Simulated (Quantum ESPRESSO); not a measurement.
# Energy and gap at +3 % biaxial strain: 1T-SnF2, 1 layer

Method. Quantum ESPRESSO 7.5 driven by ASE, PBE, GBRV ultrasoft, ESM (bc1); atomic heights clamped; cell area 13.204 Å² at zero strain.

| strain (%) | energy (meV a cell) | gap on the mesh (eV) |
| --- | --- | --- |
| −3 | 69.36 | 2.150 |
| −1.5 | 17.07 | 2.301 |
| 0 | 0.00 | 2.436 |
| +1.5 | 13.97 | 2.557 |

To predict: What are energy and gap at +3 %, and how stiff is the sheet?

**Worked estimate.** About zero, E'' = (17.07 + 13.97 − 2 × 0.00)/1.5² = 13.80 meV per %² and E' = (13.97 − 17.07)/3 = −1.03 meV per %. With E = A K ε², where K = (C11 + C22)/2 + C12 (C11 + C12 for a hexagonal sheet), K = 13.80 × 10/(2 × 13.204) × 16.02 = 84 N/m. The parabola gives E(+3 %) = 0.00 + 3 × (−1.03) + 4.5 × 13.80 = 59.0 meV. Continuing the last slope, the gap is 2 × 2.557 − 2.436 = 2.678 eV.

**Check.** E = 55.1 meV and the gap 2.663 eV. The parabola misses by +3.8 meV, too high, since bonds soften under tension. The gap's line misses by +0.015 eV.

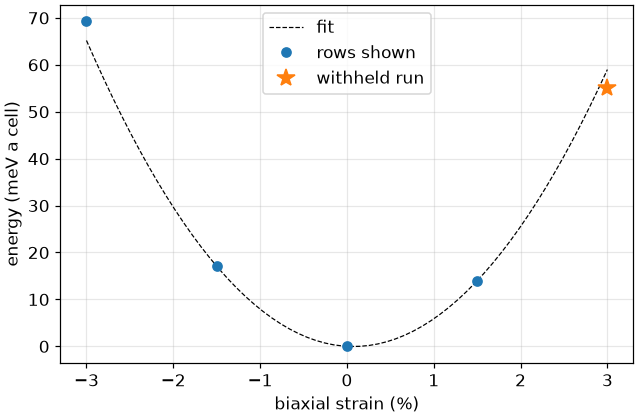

The rows shown, the fit and the withheld run.

Caveats: Clamped heights stiffen sheets with several planes. Semilocal gap, no spin-orbit coupling.

Measured cost: 6 min on 2 MPI ranks of Arm Neoverse V2, shared host (Quantum ESPRESSO, whole script of 5 runs, PBE, SnF2, k-mesh 18×18×1, cutoff 40 Ry).
